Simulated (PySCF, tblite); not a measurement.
# C6H11PSe: geometry, infrared bands and NMR shifts

What infrared bands and NMR shifts should C6H11PSe (`C=C[C@@H]1C[P@H](=[Se])[C@H]1C`) show?

The runs use tblite 0.8.0 and PySCF 2.14.0, with density-fitted response routines of our own; the level of theory stands in each step. All values are computed, except where a source is named. Atoms count from 0, in the outputs and in this text.

## 1. The starting structure

19 atoms, charge 0, multiplicity 1; geometry from: force field or distance geometry start.

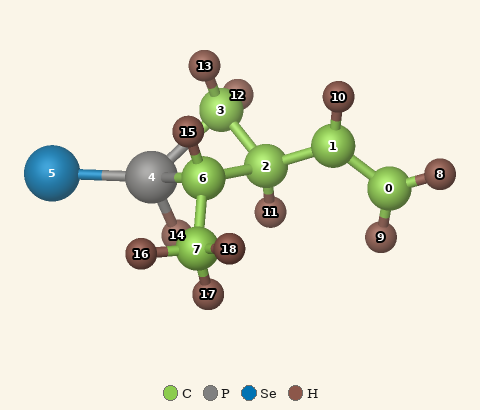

The starting geometry (carbon green, phosphorus grey, selenium blue, hydrogen brown), atoms numbered.

## 2. Geometry optimisation with GFN2-xTB

The job: settings as JSON, then the geometry in Å.

```
{"job": {"kind": "relax", "xc": "GFN2-xTB", "basis": "xTB"}, "charge": 0, "multiplicity": 1}
C      2.502400     0.577000    -1.004500
C      1.630400    -0.418300    -0.730800
C      0.548100    -0.132500     0.197100
C      0.190900    -1.159400     1.233600
P     -1.319100    -0.148900     1.479700
Se    -2.930500    -0.444100     2.477200
C     -0.879200    -0.289300    -0.297900
C     -1.471500     0.840400    -1.059600
H      3.323800     0.385200    -1.680400
H      2.328600     1.561600    -0.534300
H      1.757500    -1.412200    -1.162800
H      0.645800     0.864600     0.699600
H      0.849200    -1.172900     2.135300
H     -0.113900    -2.149600     0.859300
H     -0.872500     1.153200     1.888700
H     -1.127100    -1.309100    -0.627100
H     -2.593500     0.684100    -1.070700
H     -1.285200     1.835200    -0.667900
H     -1.194000     0.744300    -2.141900
```

Command:

```console
> OMP_NUM_THREADS=1 python probes_run.py task.json out
```

One launch serves the whole session: the jobs run in the order shown.

What it wrote:

```text
step      E/eV     max force
  0    -654.94600    6.221
  1    -655.62649    2.758
  2    -655.85632    1.885
  3    -656.11226    0.897
  4    -656.22122    0.647
  5    -656.28716    0.501
  6    -656.31951    0.431
  7    -656.34988    0.379
  8    -656.37178    0.327
  9    -656.38959    0.344
 10    -656.40473    0.302
 11    -656.42476    0.375
 12    -656.44929    0.365
 13    -656.47371    0.360
 14    -656.49567    0.329
 15    -656.51699    0.400
 16    -656.53891    0.468
 17    -656.56256    0.391
 18    -656.58543    0.324
 19    -656.60494    0.321
 20    -656.62167    0.342
 21    -656.63754    0.337
 22    -656.65332    0.273
 23    -656.66924    0.280
 24    -656.68476    0.312
 25    -656.69838    0.328
 26    -656.70910    0.209
 27    -656.71685    0.195
 28    -656.72294    0.172
 29    -656.72826    0.154
 30    -656.73262    0.271
 31    -656.73720    0.187
 32    -656.74209    0.132
 33    -656.74555    0.186
 34    -656.74907    0.146
 35    -656.75269    0.150
 36    -656.75616    0.167
 37    -656.75976    0.213
 38    -656.76312    0.215
 39    -656.76575    0.126
 40    -656.76754    0.089
 41    -656.76890    0.089
 42    -656.77026    0.135
 43    -656.77178    0.130
 44    -656.77337    0.093
 45    -656.77504    0.094
 46    -656.77687    0.135
 47    -656.77880    0.156
 48    -656.78059    0.142
 49    -656.78212    0.118
 50    -656.78354    0.110
 51    -656.78506    0.109
 52    -656.78657    0.099
 53    -656.78783    0.090
 54    -656.78889    0.099
 55    -656.78991    0.093
 56    -656.79093    0.090
 57    -656.79190    0.069
 58    -656.79278    0.067
 59    -656.79352    0.073
 60    -656.79408    0.060
 61    -656.79463    0.045
 62    -656.79503    0.042
 63    -656.79536    0.033
 64    -656.79560    0.031
 65    -656.79577    0.027
 66    -656.79590    0.022
 67    -656.79603    0.024
 68    -656.79618    0.029
 69    -656.79634    0.025
 70    -656.79647    0.025
 71    -656.79657    0.023
 72    -656.79666    0.020
 73    -656.79675    0.022
 74    -656.79682    0.016
 75    -656.79687    0.016
 76    -656.79691    0.014
 77    -656.79696    0.017
 78    -656.79700    0.017
 79    -656.79703    0.012
 80    -656.79706    0.011
 81    -656.79709    0.015
 82    -656.79713    0.015
 83    -656.79717    0.013
 84    -656.79720    0.009
```

Along the way: (not every step is listed)

| step | energy from step 0 (eV) | largest force (eV/Å) |
| --- | --- | --- |
| 0 | 0.0000 | 6.2211 |
| 1 | -0.6805 | 2.7579 |
| 2 | -0.9103 | 1.8855 |
| 3 | -1.1663 | 0.8970 |
| 4 | -1.2752 | 0.6474 |
| 5 | -1.3412 | 0.5006 |
| 6 | -1.3735 | 0.4314 |
| 7 | -1.4039 | 0.3788 |
| 8 | -1.4258 | 0.3271 |
| 15 | -1.5710 | 0.3995 |
| 22 | -1.7073 | 0.2728 |
| 29 | -1.7823 | 0.1543 |
| 36 | -1.8102 | 0.1671 |
| 43 | -1.8258 | 0.1302 |
| 50 | -1.8375 | 0.1105 |
| 57 | -1.8459 | 0.0694 |
| 64 | -1.8496 | 0.0312 |
| 71 | -1.8506 | 0.0234 |
| 78 | -1.8510 | 0.0170 |
| 79 | -1.8510 | 0.0116 |
| 80 | -1.8511 | 0.0112 |
| 81 | -1.8511 | 0.0153 |
| 82 | -1.8511 | 0.0154 |
| 83 | -1.8512 | 0.0130 |
| 84 | -1.8512 | 0.0095 |

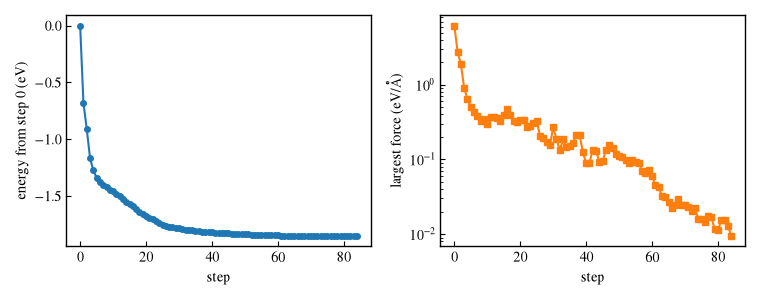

Energy and largest force along the relaxation.

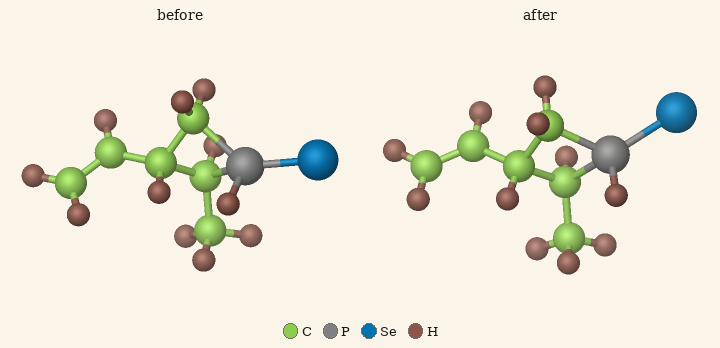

Before and after, at one scale.

Distances of close pairs at the start and the end, largest changes first:

| bond | before (Å) | after (Å) | change (Å) |
| --- | --- | --- | --- |
| P4–Se5 | 1.918 | 2.074 | +0.156 |
| C2–C3 | 1.502 | 1.547 | +0.045 |
| C7–H16 | 1.133 | 1.089 | -0.044 |
| P4–H14 | 1.436 | 1.400 | -0.036 |
| C1–C2 | 1.454 | 1.490 | +0.036 |
| C2–C6 | 1.519 | 1.552 | +0.033 |
| C7–H18 | 1.121 | 1.089 | -0.032 |
| C0–C1 | 1.351 | 1.320 | -0.031 |

The end geometry stands in the next job.

## 3. Harmonic vibrations with GFN2-xTB

The job: settings as JSON, then the geometry in Å.

```
{"job": {"kind": "ir", "xc": "GFN2-xTB", "basis": "xTB"}, "charge": 0, "multiplicity": 1}
C      2.544151     0.126115    -1.242178
C      1.536310    -0.545433    -0.715984
C      0.532207     0.038174     0.217355
C      0.341689    -0.743235     1.538692
P     -1.485346    -0.437693     1.472670
Se    -2.928318    -1.831346     2.000336
C     -0.937751    -0.057391    -0.270644
C     -1.512866     1.141322    -0.993760
H      3.244776    -0.334250    -1.917144
H      2.713199     1.166527    -1.016793
H      1.387060    -1.590369    -0.957400
H      0.779538     1.081426     0.428338
H      0.901946    -0.384413     2.399836
H      0.532252    -1.811394     1.410006
H     -1.610559     0.838247     2.034123
H     -1.078292    -0.967432    -0.865556
H     -2.574389     0.993171    -1.184798
H     -1.391992     2.045330    -0.398699
H     -1.003419     1.281894    -1.945861
```

What it wrote:

```text
mode    cm-1     km/mol
  1      44.8      2.86
  2      54.0      0.30
  3     105.9      2.41
  4     149.7      0.58
  5     187.9      0.30
  6     214.8      0.55
  7     253.6      0.65
  8     296.8      1.52
  9     332.2      2.85
 10     401.2      1.37
 11     490.9      0.29
 12     568.0     18.93
 13     628.5      4.24
 14     674.0     10.79
 15     702.4     26.25
 16     732.0     56.59
 17     790.8    135.78
 18     836.8     73.86
 19     888.3    126.72
 20     901.6     13.09
 21     958.6      3.18
 22     983.6      7.61
 23    1009.3     36.27
 24    1022.7     15.68
 25    1043.9      1.24
 26    1090.9     35.73
 27    1124.0      7.63
 28    1144.0      7.59
 29    1155.2      2.11
 30    1190.7      4.12
 31    1231.1      0.20
 32    1257.2      1.30
 33    1293.4      1.34
 34    1312.2      5.27
 35    1404.5      5.71
 36    1415.4      2.33
 37    1422.5      4.15
 38    1485.3      5.71
 39    1488.5      3.74
 40    1709.2     10.99
 41    2189.1    224.39
 42    2911.0     11.33
 43    2955.4      3.97
 44    2961.9     24.83
 45    2997.5     11.81
 46    3017.7     25.38
 47    3021.3     22.53
 48    3027.8     10.99
 49    3053.4     28.76
 50    3101.0     21.50
 51    3131.0     39.30
```

Which atoms move in the most intense modes:

| cm⁻¹ | km/mol | atoms |
| --- | --- | --- |
| 732 | 56.6 | C3 36 %, P4 23 %, H12 10 % |
| 791 | 135.8 | H14 61 % |
| 837 | 73.9 | H14 25 %, C3 14 %, H12 11 % |
| 888 | 126.7 | H14 22 %, C2 12 %, H12 10 % |
| 1009 | 36.3 | H15 31 %, H18 27 %, H17 11 % |
| 1091 | 35.7 | C2 30 %, H13 25 %, H15 16 % |
| 2189 | 224.4 | H14 97 % |
| 3131 | 39.3 | H8 70 %, H9 19 % |

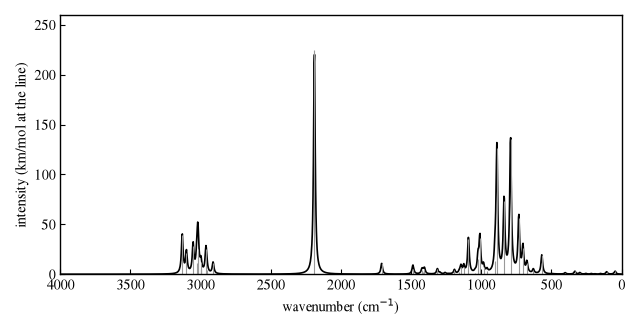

The infrared spectrum from these modes, unscaled. Lines are broadened to a width of 14 cm⁻¹ (Lorentzian).

## 4. Shielding tensors: PBE0/pcSseg-1

The job, as its differences from that of step 3:

```diff
@@ -1,2 +1,2 @@
-{"job": {"kind": "ir", "xc": "GFN2-xTB", "basis": "xTB"}, "charge": 0, "multiplicity": 1}
+{"job": {"kind": "nmr", "xc": "PBE0", "basis": "pcSseg-1"}, "charge": 0, "multiplicity": 1}
 C      2.544151     0.126115    -1.242178
```

Method: GIAO PBE0/pcSseg-1 NMR shielding, non-relativistic, gas phase.

What it wrote:

```text
coarse grid: 72016 points
cycle   1  E = -2977.0842978186  dE =  7.788e-02  |g| = 7.473e-01  |ddm| = 4.140e+00
cycle   2  E = -2977.0695441550  dE =  1.475e-02  |g| = 5.537e-01  |ddm| = 1.447e+00
cycle   3  E = -2977.1337253620  dE = -6.418e-02  |g| = 2.432e-01  |ddm| = 1.128e+00
cycle   4  E = -2977.1495574752  dE = -1.583e-02  |g| = 5.804e-02  |ddm| = 4.106e-01
cycle   5  E = -2977.1501876978  dE = -6.302e-04  |g| = 1.996e-02  |ddm| = 1.015e-01
cycle   6  E = -2977.1503065673  dE = -1.189e-04  |g| = 4.168e-03  |ddm| = 3.385e-02
cycle   7  E = -2977.1503100999  dE = -3.533e-06  |g| = 1.667e-03  |ddm| = 4.702e-03
final grid: 151344 points
cycle   8  E = -2977.1503398074  dE =  1.147e-06  |g| = 2.751e-03  |ddm| = 5.834e-03
cycle   9  E = -2977.1503362288  dE =  3.579e-06  |g| = 4.653e-03  |ddm| = 8.134e-03
cycle  10  E = -2977.1503418299  dE = -5.601e-06  |g| = 2.086e-04  |ddm| = 4.917e-03
cycle  11  E = -2977.1503418416  dE = -1.167e-08  |g| = 4.608e-05  |ddm| = 3.039e-04
cycle  12  E = -2977.1503418420  dE = -3.752e-10  |g| = 1.094e-05  |ddm| = 5.175e-05
converged SCF energy = -2977.1503418420

GIAO shielding tensors (ppm)
atom      isotropic    diamagn.    paramagn.     s11        s22        s33       span
  0 C       65.187     253.799    -188.612    -44.040     81.510    158.092    202.132
  1 C       36.769     254.959    -218.190    -81.219     53.673    137.854    219.073
  2 C      141.042     251.515    -110.473    128.256    139.384    155.486     27.229
  3 C      141.711     256.818    -115.107    116.750    130.805    177.580     60.830
  4 P      306.498     964.240    -657.742    174.423    272.552    472.517    298.094
  5 Se    2085.563    2999.708    -914.145   1980.917   2072.771   2203.000    222.083
  6 C      126.822     256.245    -129.423    104.085    116.738    159.644     55.559
  7 C      168.892     245.391     -76.499    154.913    165.103    186.660     31.746
  8 H       26.425      28.660      -2.235     23.460     25.061     30.754      7.294
  9 H       26.401      31.998      -5.596     22.643     25.431     31.130      8.486
 10 H       25.716      32.358      -6.642     22.895     24.263     29.991      7.096
 11 H       29.575      35.664      -6.089     27.523     28.358     32.843      5.320
 12 H       28.913      31.014      -2.101     25.341     26.922     34.477      9.136
 13 H       29.611      32.231      -2.621     26.491     29.606     32.735      6.244
 14 H       24.694      28.882      -4.188     19.622     22.830     31.631     12.008
 15 H       29.488      33.846      -4.359     28.660     29.567     30.237      1.576
 16 H       30.056      28.462       1.594     25.126     28.301     36.742     11.616
 17 H       30.783      30.586       0.197     26.841     29.215     36.294      9.453
 18 H       30.206      29.857       0.350     25.593     28.060     36.966     11.372
```

It took 53 s on 1 thread of Arm Neoverse V1, shared host; peak memory 0.97 GiB.

The references, computed at this level on geometries of the same kind, shield at (ppm): ¹H TMS 31.72, ¹³C TMS 186.9, ³¹P H3PO4 318.4, ⁷⁷Se Me2Se 1758. Their shielding less the atom's gives the shift. The references are single molecules in the gas phase, so shifts against H2O, NH3, PH3, H3PO4 or CFCl3 are not on the usual liquid scales and can be off by tens of ppm. Atoms listed in one row are averaged.

| atoms | environment | σ (ppm) | δ (ppm) |
| --- | --- | --- | --- |
| C1 | alkene CH | 36.8 | 150.2 |
| C0 | terminal =CH2 carbon | 65.2 | 121.7 |
| C6 | sp3 CH bonded to P | 126.8 | 60.1 |
| C2 | allylic sp3 CH | 141.0 | 45.9 |
| C3 | sp3 CH2 bonded to P | 141.7 | 45.2 |
| C7 | methyl carbon | 168.9 | 18.0 |
| H14 | hydrogen on a phosphorus bonded to 2 C, Se, in a 4-membered ring | 24.69 | 7.02 |
| H10 | hydrogen on an alkene CH | 25.72 | 6.00 |
| H9 | hydrogen on a terminal =CH2 carbon | 26.40 | 5.32 |
| H8 | hydrogen on a terminal =CH2 carbon | 26.43 | 5.29 |
| H12 | hydrogen on an sp3 CH2 bonded to P | 28.91 | 2.80 |
| H15 | hydrogen on an sp3 CH bonded to P | 29.49 | 2.23 |
| H11 | hydrogen on an allylic sp3 CH | 29.57 | 2.14 |
| H13 | hydrogen on an sp3 CH2 bonded to P | 29.61 | 2.11 |
| H16, H17, H18 | hydrogen on a methyl carbon | 30.35 | 1.37 |
| P4 | phosphorus bonded to 2 C, Se, H, in a 4-membered ring | 306.5 | 11.9 |
| Se5 | selenium bonded to P | 2086 | -327 |

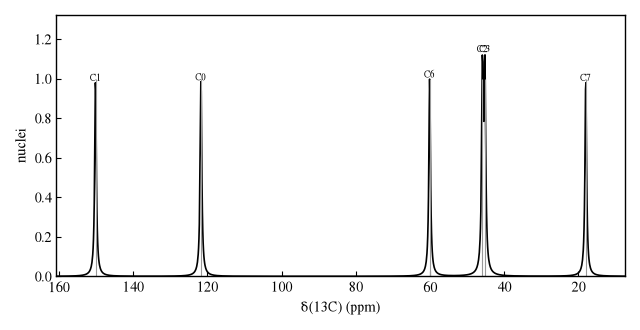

¹³C lines at the computed shifts, without couplings. Lines are broadened to a width of 0.53 ppm (Lorentzian).

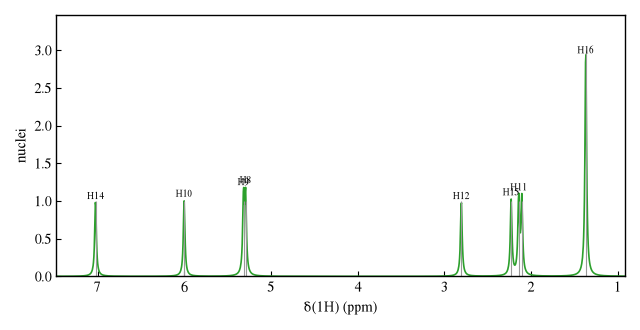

¹H lines at the computed shifts, without couplings. Lines are broadened to a width of 0.02 ppm (Lorentzian).

Charges from the same density, by scheme (e):

| atoms | Mulliken | IAO | Hirshfeld | ESP fit |
| --- | --- | --- | --- | --- |
| C0 | -0.13 | -0.32 | -0.10 | -0.43 |
| C1 | -0.12 | -0.13 | -0.04 | -0.25 |
| C2 | -0.29 | -0.11 | -0.02 | 0.05 |
| C3 | -0.32 | -0.48 | -0.11 | -0.10 |
| P4 | 0.53 | 0.83 | 0.28 | -0.19 |
| Se5 | -0.43 | -0.51 | -0.31 | -0.26 |
| C6 | -0.45 | -0.30 | -0.05 | 0.26 |
| C7 | -0.18 | -0.42 | -0.12 | -0.41 |

IAO charges:

C0 -0.32; C1 -0.13; C2 -0.11; C3 -0.48; P4 0.83; Se5 -0.51; C6 -0.30; C7 -0.42; H8 0.16; H9 0.15; H10 0.14; H11 0.13; H12 0.16; H13 0.16; H14 -0.05; H15 0.15; H16 0.16; H17 0.14; H18 0.15

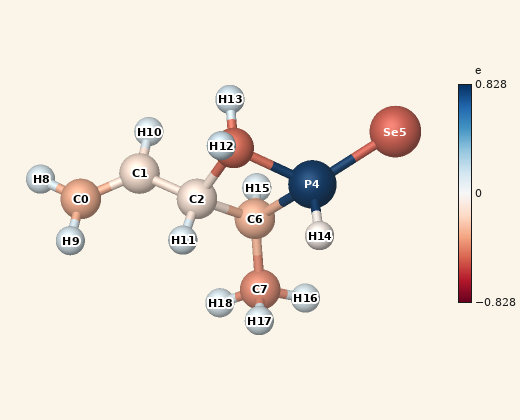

IAO charges, as colours on the atoms.

Mayer bond orders: C0–C1 1.99, C1–C2 0.99, C2–C3 0.97, C3–P4 0.90, P4–Se5 1.62, P4–C6 0.86, C6–C7 1.04, C6–C2 0.91.

Ring of atoms C2, C3, P4, C6: NICS(0) -3.4, NICS(1) -2.3, NICS(1)zz 3.5 ppm (means of both faces).

## 5. Outcome

| quantity | value |
| --- | --- |
| strongest single infrared mode (GFN2-xTB) | 2189 cm⁻¹, 224 km/mol |
| zero-point energy (GFN2-xTB) | 94.9 kcal/mol |
| ¹³C shifts against TMS (PBE0/pcSseg-1) | 150.2, 121.7, 60.1, 45.9, 45.2, 18.0 ppm |
| ¹H shifts against TMS (PBE0/pcSseg-1, means over atoms taken as alike) | 7.02, 6.00, 5.32, 5.29, 2.80, 2.23, 2.14, 2.11, 1.37 ppm |
| ³¹P shifts against H3PO4 (PBE0/pcSseg-1) | 11.9 ppm |
| ⁷⁷Se shifts against Me2Se (PBE0/pcSseg-1) | -327 ppm |

**Reading.** Relaxing lowered the energy by 1.851 eV in 84 steps; the close pair that moved most is P4–Se5, from 1.918 to 2.074 Å. All 51 modes are real, so the xTB geometry is a minimum. The strongest single mode, at 2189 cm⁻¹, moves mainly H14. Unscaled tight-binding wavenumbers are off by several per cent, some by more. Its intensities can rank the bands wrongly. C1 (alkene CH) lies farthest downfield among carbon, at 150.2 ppm; as expected for a trigonal carbon in a double bond. At PBE0/pcSseg-1: The largest span, 298 ppm, is at P4, where the paramagnetic term is -658 ppm. Spin-orbit coupling is left out, which matters for shieldings and couplings at and beside the heavy atoms.
